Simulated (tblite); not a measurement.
Geometry relaxation, with input and output: C$_{5}$H$_{11}$NO$_{2}$Si (part 1 of 2)

The run: geometry relaxation of C$_{5}$H$_{11}$NO$_{2}$Si. Method and program: GFN2-xTB geometry optimisation, gas phase (tblite 0.8.0).

It belongs to a series of runs on one base structure; here: H on Si replaced by CH2CN.

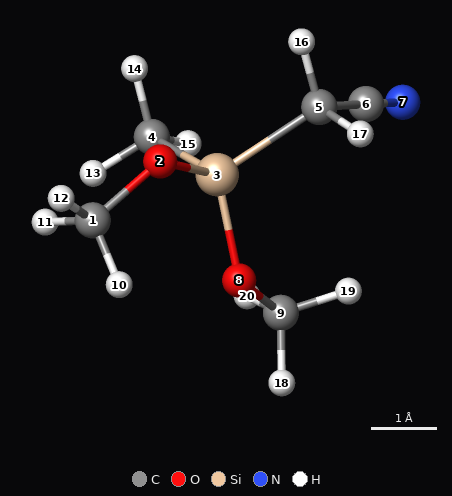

Figure 1. The input geometry (ball-and-stick view, seen at a tilt; atoms are numbered from 1 in the order of the input).

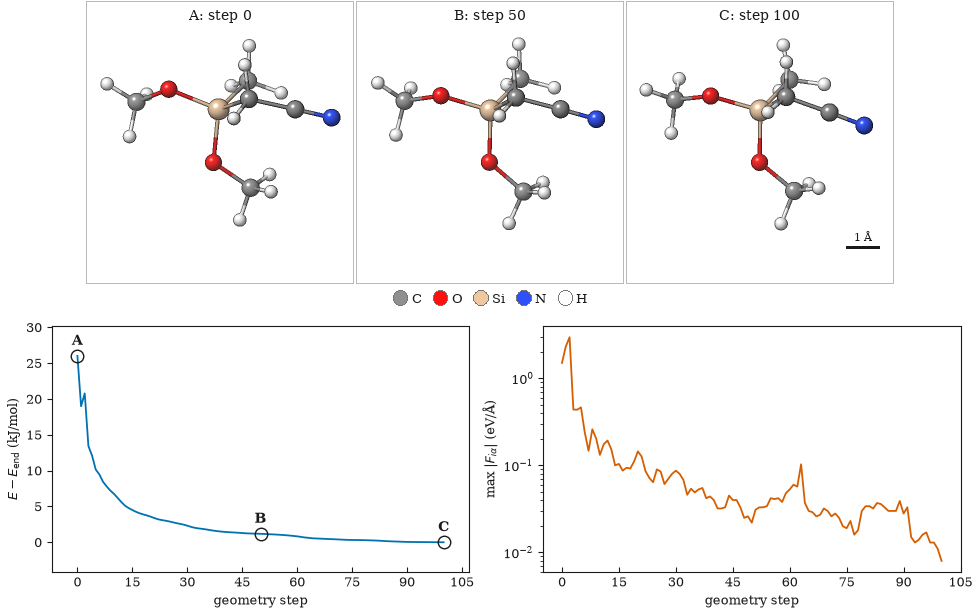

Figure 2. Frames of the relaxation (ball-and-stick view, seen at a tilt) above the curves, on which the letters mark them (steps are counted from 0).

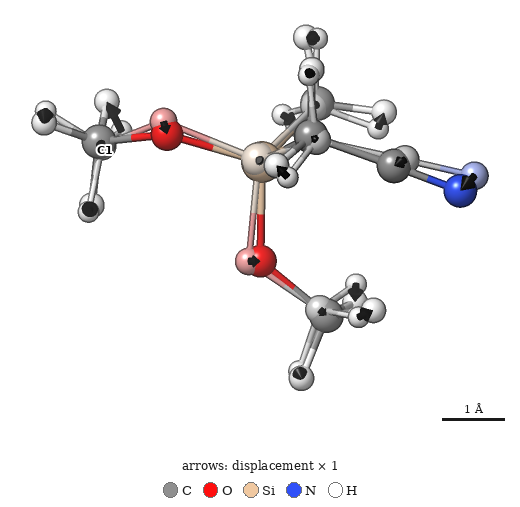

Figure 3. Start (faint) and end (solid) with the displacements as black arrows, at true length (ball-and-stick view, seen at a tilt). The two geometries are laid on each other by the best rigid fit. The largest move after the best rigid fit is that of H11, 0.59 Å. Largest moves by element: H 0.59 Å, N 0.38 Å, C 0.23 Å, O 0.22 Å, Si 0.12 Å. Among the contacts that change: Si3–O8 1.683 → 1.628 Å, C5–C6 1.470 → 1.424 Å, O2–Si3 1.662 → 1.619 Å, C1–O2 1.425 → 1.401 Å. Among the angles that change: Si3–O8–C9 119.9° → 129.5°, C1–O2–Si3 119.6° → 128.5°, O2–Si3–C5 109.0° → 101.0°. The energy falls by 26.0 kJ/mol in 100 geometry steps. The largest force component goes from 1.5 to 0.008 eV/Å. (Atoms are counted from 1 in the order of the input.)

The input and output of the run follow.

Input file
```
{"job": {"kind": "relax", "xc": "GFN2-xTB", "basis": "xTB"}, "charge": 0, "multiplicity": 1}
C      2.823600    -0.485200     0.002900
O      1.654200    -0.877500     0.716000
Si     0.173400    -0.275100     0.261400
C     -0.414800    -1.170500    -1.293600
C     -1.078900    -0.586400     1.662700
C     -2.457100    -0.283700     1.250700
N     -3.538200    -0.037100     0.923100
O      0.385600     1.367000    -0.040800
C     -0.684800     2.134100    -0.564300
H      3.005100     0.587400     0.133500
H      2.727500    -0.733700    -1.061400
H      3.668800    -1.031100     0.411300
H      0.288100    -1.026000    -2.095900
H     -0.485900    -2.252800    -1.093900
H     -1.397800    -0.809900    -1.608000
H     -1.006700    -1.633900     1.969500
H     -0.793800     0.025900     2.524900
H     -0.302900     3.128700    -0.796900
H     -1.487000     2.258100     0.181700
H     -1.083400     1.712300    -1.485900
```

The first line tells a small driver script what to run in tblite; the rest is the geometry in Å.

Command:
```bash
OMP_NUM_THREADS=1 python <driver script> task.json out
```

What the program printed
```
step      E/eV     max force
  0    -792.59750    1.590
  1    -792.67039    2.494
  2    -792.65181    3.172
  3    -792.72792    0.441
  4    -792.74183    0.452
  5    -792.76194    0.468
  6    -792.76913    0.246
  7    -792.77966    0.193
  8    -792.78651    0.283
  9    -792.79239    0.205
 10    -792.79724    0.180
 11    -792.80303    0.204
 12    -792.80908    0.254
 13    -792.81423    0.172
 14    -792.81772    0.114
 15    -792.82049    0.110
 16    -792.82310    0.113
 17    -792.82527    0.098
 18    -792.82690    0.096
 19    -792.82837    0.113
 20    -792.83012    0.148
 21    -792.83214    0.130
 22    -792.83388    0.094
 23    -792.83502    0.073
 24    -792.83591    0.076
 25    -792.83696    0.097
 26    -792.83819    0.089
 27    -792.83942    0.075
 28    -792.84051    0.074
 29    -792.84167    0.089
 30    -792.84314    0.090
 31    -792.84483    0.089
 32    -792.84619    0.072
 33    -792.84704    0.053
 34    -792.84771    0.056
 35    -792.84846    0.052
 36    -792.84936    0.065
 37    -792.85022    0.069
 38    -792.85093    0.055
 39    -792.85153    0.061
 40    -792.85206    0.052
 41    -792.85249    0.038
 42    -792.85280    0.040
 43    -792.85308    0.040
 44    -792.85341    0.049
 45    -792.85382    0.041
 46    -792.85419    0.044
 47    -792.85445    0.036
 48    -792.85462    0.026
 49    -792.85476    0.026
 50    -792.85494    0.035
 51    -792.85516    0.043
 52    -792.85542    0.040
 53    -792.85568    0.040
 54    -792.85594    0.049
 55    -792.85624    0.051
 56    -792.85659    0.045
 57    -792.85700    0.045
 58    -792.85747    0.049
 59    -792.85799    0.054
 60    -792.85859    0.058
 61    -792.85936    0.077
 62    -792.86017    0.080
 63    -792.86068    0.117
 64    -792.86134    0.041
 65    -792.86164    0.033
 66    -792.86184    0.035
 67    -792.86208    0.031
 68    -792.86233    0.028
 69    -792.86254    0.033
 70    -792.86275    0.031
 71    -792.86300    0.036
 72    -792.86328    0.036
 73    -792.86355    0.031
 74    -792.86374    0.022
 75    -792.86384    0.019
 76    -792.86390    0.024
 77    -792.86397    0.018
 78    -792.86407    0.024
 79    -792.86422    0.037
 80    -792.86438    0.037
 81    -792.86455    0.035
 82    -792.86477    0.035
 83    -792.86506    0.045
 84    -792.86541    0.054
 85    -792.86570    0.042
 86    -792.86589    0.031
 87    -792.86606    0.032
 88    -792.86627    0.043
 89    -792.86650    0.052
 90    -792.86666    0.036
 91    -792.86671    0.043
 92    -792.86679    0.020
 93    -792.86683    0.014
 94    -792.86691    0.015
 95    -792.86695    0.018
 96    -792.86699    0.018
 97    -792.86703    0.016
 98    -792.86708    0.016
 99    -792.86712    0.013
100    -792.86715    0.009
```

Trajectory as extended XYZ (Å, eV, eV/Å), 24 of the 101 frames kept, from step=0 to step=100
```
20
Properties=species:S:1:pos:R:3:forces:R:3 step=0 energy=-792.59750
C     2.8236   -0.4852    0.0029   -0.2220  -0.0680   0.1570
O     1.6542   -0.8775    0.7160   -0.4240   0.7570  -0.4390
Si    0.1734   -0.2751    0.2614    1.0400   0.7210  -0.1230
C    -0.4148   -1.1705   -1.2936   -0.4440  -0.4660   0.2320
C    -1.0789   -0.5864    1.6627   -0.8540   0.1380  -0.0460
C    -2.4571   -0.2837    1.2507    0.0720   0.0160   0.1150
N    -3.5382   -0.0371    0.9231    1.5040  -0.3230   0.4040
O     0.3856    1.3670   -0.0408   -0.6830  -1.0170   0.0260
C    -0.6848    2.1341   -0.5643    0.1150   0.4260   0.3140
H     3.0051    0.5874    0.1335   -0.1340  -0.1980  -0.1510
H     2.7275   -0.7337   -1.0614   -0.0110   0.1630   0.2300
H     3.6688   -1.0311    0.4113   -0.0020  -0.1400   0.1390
H     0.2881   -1.0260   -2.0959    0.0910  -0.0070  -0.3440
H    -0.4859   -2.2528   -1.0939   -0.0600   0.4870  -0.2380
H    -1.3978   -0.8099   -1.6080    0.2250  -0.2150  -0.0300
H    -1.0067   -1.6339    1.9695   -0.2150   0.1540  -0.0440
H    -0.7938    0.0259    2.5249   -0.3000  -0.0350  -0.0930
H    -0.3029    3.1287   -0.7969    0.1680   0.0050   0.0470
H    -1.4870    2.2581    0.1817    0.1840  -0.2350  -0.2780
H    -1.0834    1.7123   -1.4859   -0.0490  -0.1620   0.1210
20
Properties=species:S:1:pos:R:3:forces:R:3 step=4 energy=-792.74183
C     2.8192   -0.4881    0.0101    0.0370   0.0370   0.0110
O     1.6439   -0.8414    0.7019   -0.0480   0.2280   0.0740
Si    0.1898   -0.2601    0.2547   -0.1750  -0.0870  -0.0470
C    -0.4180   -1.1755   -1.2893   -0.0050  -0.0220  -0.0720
C    -1.0864   -0.5834    1.6605    0.2570  -0.0180  -0.0170
C    -2.4297   -0.2880    1.2632    0.4360  -0.0630   0.1020
N    -3.4979   -0.0445    0.9320   -0.0260   0.0330  -0.0390
O     0.3535    1.3392   -0.0431   -0.0950   0.0090  -0.0100
C    -0.6806    2.1439   -0.5594   -0.0390   0.0730  -0.0240
H     2.9998    0.5797    0.1250    0.0360   0.0320  -0.0750
H     2.7268   -0.7258   -1.0510    0.0030   0.0280   0.0230
H     3.6636   -1.0389    0.4207   -0.1030  -0.0970   0.1410
H     0.2834   -1.0295   -2.1065   -0.0610  -0.0420  -0.1050
H    -0.4914   -2.2427   -1.1044   -0.0540  -0.0110  -0.0830
H    -1.3924   -0.8206   -1.6110   -0.0050  -0.0790  -0.0390
H    -1.0206   -1.6260    1.9664   -0.1070  -0.0370   0.0030
H    -0.8129    0.0255    2.5213   -0.1350   0.0650   0.0700
H    -0.2881    3.1319   -0.7927    0.1850  -0.0030   0.0750
H    -1.4827    2.2471    0.1722   -0.0520  -0.0360  -0.0200
H    -1.0844    1.7078   -1.4737   -0.0490  -0.0080   0.0320
20
Properties=species:S:1:pos:R:3:forces:R:3 step=9 energy=-792.79239
C     2.8177   -0.4760    0.0207    0.0170   0.0120   0.0300
O     1.6356   -0.7767    0.7225    0.0320   0.0270  -0.0350
Si    0.1757   -0.2675    0.2345   -0.0540  -0.0440   0.0480
C    -0.4264   -1.1901   -1.3166    0.0240   0.0440   0.0340
C    -1.0459   -0.5935    1.6793    0.0060  -0.0190  -0.0260
C    -2.3733   -0.2890    1.2618   -0.2040   0.0140  -0.0040
N    -3.4450   -0.0458    0.9369    0.1090   0.0260  -0.0490
O     0.3261    1.3325   -0.0447   -0.0970  -0.0350  -0.0390
C    -0.6906    2.1558   -0.5606    0.0110  -0.0330  -0.0040
H     3.0249    0.5920    0.1046    0.0870  -0.0570   0.0090
H     2.7274   -0.7253   -1.0402   -0.0210  -0.0400   0.1120
H     3.6250   -1.0606    0.4627   -0.0280   0.0640   0.0130
H     0.2664   -1.0428   -2.1436   -0.0800  -0.0430  -0.0120
H    -0.5056   -2.2564   -1.1323   -0.0010  -0.0380  -0.0650
H    -1.4053   -0.8406   -1.6300   -0.0150  -0.0300  -0.0430
H    -1.0352   -1.6419    1.9768    0.1180   0.0560   0.0810
H    -0.8316    0.0377    2.5446    0.1380  -0.1250  -0.0300
H    -0.2436    3.1276   -0.7701   -0.0910  -0.0060   0.0050
H    -1.5009    2.2518    0.1654    0.0250   0.0890  -0.0380
H    -1.1005    1.7195   -1.4747    0.0250   0.1390   0.0130
20
Properties=species:S:1:pos:R:3:forces:R:3 step=13 energy=-792.81423
C     2.8181   -0.4651    0.0360    0.0280  -0.0630   0.0380
O     1.6327   -0.7382    0.7358   -0.0780   0.0250   0.0220
Si    0.1630   -0.2805    0.2291   -0.0370  -0.0160  -0.0890
C    -0.4373   -1.2020   -1.3309   -0.0310  -0.0650  -0.0190
C    -1.0365   -0.6064    1.6900   -0.0080  -0.0290  -0.0230
C    -2.3631   -0.2929    1.2667    0.0910  -0.0550   0.1350
N    -3.4201   -0.0300    0.9144   -0.0340   0.0340  -0.0580
O     0.2967    1.3182   -0.0521   -0.0560  -0.0090  -0.0210
C    -0.6992    2.1615   -0.5604   -0.0410   0.1310  -0.0340
H     3.0695    0.5940    0.0976   -0.0500   0.0000   0.0260
H     2.7229   -0.7416   -1.0131    0.0090  -0.0170  -0.0400
H     3.6015   -1.0588    0.4960    0.1530  -0.0420   0.0520
H     0.2399   -1.0593   -2.1710    0.0200   0.0390   0.0380
H    -0.5127   -2.2739   -1.1657   -0.0130   0.0220   0.0130
H    -1.4186   -0.8582   -1.6513    0.0230  -0.0150   0.0670
H    -1.0051   -1.6463    2.0084   -0.0030  -0.0370  -0.0200
H    -0.7940    0.0142    2.5543    0.0480   0.0160  -0.0610
H    -0.2417    3.1269   -0.7555    0.0540   0.1360  -0.0130
H    -1.5115    2.2844    0.1562   -0.0330  -0.0330   0.0370
H    -1.1095    1.7646   -1.4875   -0.0400  -0.0220  -0.0500
20
Properties=species:S:1:pos:R:3:forces:R:3 step=17 energy=-792.82527
C     2.8232   -0.4715    0.0506   -0.0110  -0.0030   0.0020
O     1.6231   -0.7148    0.7425    0.0360  -0.0470  -0.0280
Si    0.1507   -0.2869    0.2134    0.0320   0.0520   0.0400
C    -0.4445   -1.2154   -1.3404    0.0140   0.0180   0.0140
C    -1.0292   -0.6199    1.6927    0.0400  -0.0220   0.0100
C    -2.3573   -0.3007    1.2865   -0.0330   0.0180  -0.0680
N    -3.3988   -0.0196    0.8993    0.0600  -0.0220   0.0700
O     0.2675    1.3137   -0.0636    0.0040   0.0510  -0.0430
C    -0.7108    2.1842   -0.5677   -0.0140  -0.0240  -0.0080
H     3.0803    0.5888    0.0999   -0.0370  -0.0460   0.0280
H     2.7248   -0.7534   -0.9996    0.0590  -0.0340   0.0550
H     3.6114   -1.0625    0.5201   -0.0710   0.0200  -0.0070
H     0.2311   -1.0602   -2.1784    0.0190   0.0090   0.0010
H    -0.5190   -2.2852   -1.1792    0.0050  -0.0480   0.0170
H    -1.4258   -0.8693   -1.6502   -0.0440  -0.0020   0.0140
H    -0.9910   -1.6569    2.0191   -0.0090  -0.0440  -0.0380
H    -0.7648    0.0059    2.5459    0.0340   0.0240  -0.0310
H    -0.2336    3.1484   -0.7495   -0.0450  -0.0360   0.0140
H    -1.5215    2.2966    0.1548   -0.0100   0.0420  -0.0460
H    -1.1208    1.7894   -1.4991   -0.0270   0.0940   0.0050
20
Properties=species:S:1:pos:R:3:forces:R:3 step=22 energy=-792.83388
C     2.8234   -0.4800    0.0665    0.0120  -0.0160   0.0010
O     1.6158   -0.7124    0.7411   -0.0310  -0.0290  -0.0030
Si    0.1481   -0.2811    0.2046    0.0000  -0.0310  -0.0710
C    -0.4499   -1.2245   -1.3413   -0.0150  -0.0040  -0.0040
C    -1.0103   -0.6368    1.6913   -0.0100   0.0340  -0.0370
C    -2.3373   -0.3074    1.2898    0.0550   0.0090   0.0150
N    -3.3756   -0.0136    0.9065   -0.0590   0.0000   0.0250
O     0.2458    1.3192   -0.0874   -0.0050  -0.0300  -0.0010
C    -0.7271    2.2032   -0.5763   -0.0110   0.0310  -0.0040
H     3.0789    0.5778    0.1120    0.0050   0.0410  -0.0100
H     2.7481   -0.7798   -0.9779    0.0060  -0.0110  -0.0510
H     3.6023   -1.0659    0.5496    0.0160  -0.0340   0.0860
H     0.2231   -1.0598   -2.1809   -0.0340  -0.0100   0.0040
H    -0.5197   -2.2984   -1.1862    0.0410   0.0560   0.0340
H    -1.4384   -0.8845   -1.6418    0.0270  -0.0080   0.0030
H    -0.9794   -1.6766    2.0137    0.0340   0.0450  -0.0250
H    -0.7268    0.0013    2.5287   -0.0190  -0.0530   0.0430
H    -0.2411    3.1635   -0.7397    0.0150   0.0560  -0.0010
H    -1.5396    2.3226    0.1408   -0.0210  -0.0230   0.0360
H    -1.1453    1.8440   -1.5162   -0.0080  -0.0240  -0.0380
20
Properties=species:S:1:pos:R:3:forces:R:3 step=26 energy=-792.83819
C     2.8266   -0.4883    0.0722    0.0090  -0.0060   0.0080
O     1.6104   -0.7234    0.7330    0.0220   0.0260  -0.0440
Si    0.1491   -0.2793    0.1922   -0.0060   0.0590   0.0420
C    -0.4520   -1.2251   -1.3410    0.0100   0.0040  -0.0330
C    -1.0012   -0.6350    1.6818    0.0040   0.0090   0.0260
C    -2.3288   -0.3045    1.2897   -0.0850   0.0220   0.0150
N    -3.3749   -0.0148    0.9229    0.0130  -0.0060   0.0260
O     0.2365    1.3209   -0.1010    0.0000   0.0530  -0.0240
C    -0.7357    2.2147   -0.5816    0.0010  -0.0140  -0.0040
H     3.0734    0.5748    0.1162    0.0100  -0.0670  -0.0120
H     2.7638   -0.7927   -0.9751    0.0350   0.0030   0.0630
H     3.5982   -1.0714    0.5766   -0.0260   0.0370  -0.0070
H     0.2153   -1.0604   -2.1818    0.0100  -0.0030  -0.0740
H    -0.5091   -2.2951   -1.1763    0.0060  -0.0520   0.0210
H    -1.4411   -0.8911   -1.6365   -0.0520  -0.0070  -0.0240
H    -0.9685   -1.6750    1.9995    0.0200  -0.0150  -0.0390
H    -0.7171   -0.0112    2.5291   -0.0010   0.0020   0.0230
H    -0.2463    3.1779   -0.7359   -0.0250  -0.0350   0.0160
H    -1.5484    2.3265    0.1398    0.0310  -0.0220  -0.0170
H    -1.1554    1.8633   -1.5268    0.0250   0.0100   0.0380
20
Properties=species:S:1:pos:R:3:forces:R:3 step=30 energy=-792.84314
C     2.8322   -0.4996    0.0869   -0.0150   0.0090   0.0060
O     1.6013   -0.7201    0.7171   -0.0530   0.0330   0.0300
Si    0.1443   -0.2658    0.1760   -0.0310  -0.0140  -0.0550
C    -0.4571   -1.2303   -1.3529   -0.0090   0.0050   0.0170
C    -0.9886   -0.6329    1.6779   -0.0330   0.0010  -0.0070
C    -2.3221   -0.2998    1.3019    0.0320  -0.0370   0.0720
N    -3.3721   -0.0120    0.9465   -0.0340   0.0180   0.0100
O     0.2222    1.3319   -0.1259    0.0870  -0.0080   0.0220
C    -0.7494    2.2317   -0.5889    0.0230  -0.0010   0.0190
H     3.0804    0.5600    0.1174    0.0410   0.0600   0.0080
H     2.7961   -0.8172   -0.9544    0.0360  -0.0590  -0.0340
H     3.5853   -1.0729    0.6242    0.0450  -0.0160   0.0060
H     0.1982   -1.0667   -2.2072   -0.0470  -0.0200   0.0280
H    -0.4948   -2.3015   -1.1665   -0.0090   0.0700  -0.0440
H    -1.4572   -0.9105   -1.6390    0.0450  -0.0640  -0.0030
H    -0.9432   -1.6795    1.9738   -0.0260  -0.0070  -0.0430
H    -0.6968   -0.0305    2.5384   -0.0070   0.0280  -0.0190
H    -0.2566    3.1939   -0.7231   -0.0140   0.0450  -0.0080
H    -1.5593    2.3321    0.1343   -0.0250  -0.0210   0.0170
H    -1.1678    1.9003   -1.5393   -0.0070  -0.0220  -0.0240
20
Properties=species:S:1:pos:R:3:forces:R:3 step=35 energy=-792.84846
C     2.8381   -0.5072    0.0960    0.0220   0.0030   0.0080
O     1.5914   -0.7172    0.7029    0.0410   0.0300  -0.0110
Si    0.1393   -0.2498    0.1582    0.0200   0.0170   0.0380
C    -0.4614   -1.2283   -1.3586   -0.0120  -0.0060  -0.0030
C    -0.9875   -0.6259    1.6689    0.0210  -0.0090  -0.0340
C    -2.3292   -0.2980    1.3244   -0.0120   0.0160  -0.0390
N    -3.3840   -0.0102    0.9820   -0.0140   0.0030   0.0450
O     0.2356    1.3483   -0.1423   -0.0310   0.0120  -0.0080
C    -0.7522    2.2418   -0.5911    0.0040  -0.0040  -0.0060
H     3.0894    0.5547    0.1187    0.0050  -0.0300  -0.0260
H     2.8336   -0.8488   -0.9415   -0.0170   0.0100   0.0470
H     3.5823   -1.0726    0.6582   -0.0250   0.0170   0.0080
H     0.1796   -1.0726   -2.2225    0.0170   0.0260  -0.0070
H    -0.4803   -2.2945   -1.1588   -0.0020  -0.0490  -0.0060
H    -1.4676   -0.9376   -1.6428   -0.0470   0.0080  -0.0080
H    -0.9321   -1.6807    1.9328   -0.0190   0.0000   0.0190
H    -0.6894   -0.0395    2.5393    0.0140  -0.0090  -0.0450
H    -0.2760    3.2152   -0.7162   -0.0280  -0.0180   0.0100
H    -1.5646    2.3191    0.1349    0.0330  -0.0170  -0.0130
H    -1.1701    1.9145   -1.5457    0.0320   0.0020   0.0330
20
Properties=species:S:1:pos:R:3:forces:R:3 step=39 energy=-792.85153
C     2.8478   -0.5100    0.1089   -0.0170  -0.0150   0.0150
O     1.5907   -0.6982    0.6977   -0.0360   0.0130   0.0040
Si    0.1397   -0.2406    0.1436   -0.0230  -0.0220  -0.0430
C    -0.4724   -1.2334   -1.3660    0.0180  -0.0060  -0.0020
C    -0.9801   -0.6291    1.6536   -0.0190  -0.0020  -0.0050
C    -2.3266   -0.2955    1.3320    0.0080   0.0130  -0.0120
N    -3.3895   -0.0042    1.0193   -0.0140   0.0060   0.0230
O     0.2327    1.3579   -0.1579    0.0250  -0.0190   0.0040
C    -0.7570    2.2536   -0.5940   -0.0070  -0.0250   0.0090
H     3.1066    0.5494    0.1124    0.0220  -0.0120  -0.0270
H     2.8569   -0.8779   -0.9180   -0.0050   0.0110  -0.0100
H     3.5714   -1.0717    0.6983    0.0380   0.0180   0.0210
H     0.1629   -1.0715   -2.2342   -0.0150   0.0210   0.0000
H    -0.4722   -2.3017   -1.1646    0.0000   0.0220   0.0000
H    -1.4873   -0.9618   -1.6479    0.0440   0.0130   0.0400
H    -0.9270   -1.6852    1.9132   -0.0080  -0.0020  -0.0010
H    -0.6702   -0.0506    2.5245    0.0100   0.0090  -0.0150
H    -0.2936    3.2343   -0.7052    0.0150  -0.0240   0.0160
H    -1.5681    2.3118    0.1326   -0.0270   0.0010   0.0150
H    -1.1700    1.9351   -1.5513   -0.0080  -0.0020  -0.0320
```

The GFN2-xTB geometry optimisation behind this (20 atoms in its input) took 1.4 s (wall time) on one thread of Arm Neoverse N1, with a peak memory of 0.18 GiB. The host was shared, so the time is rough.
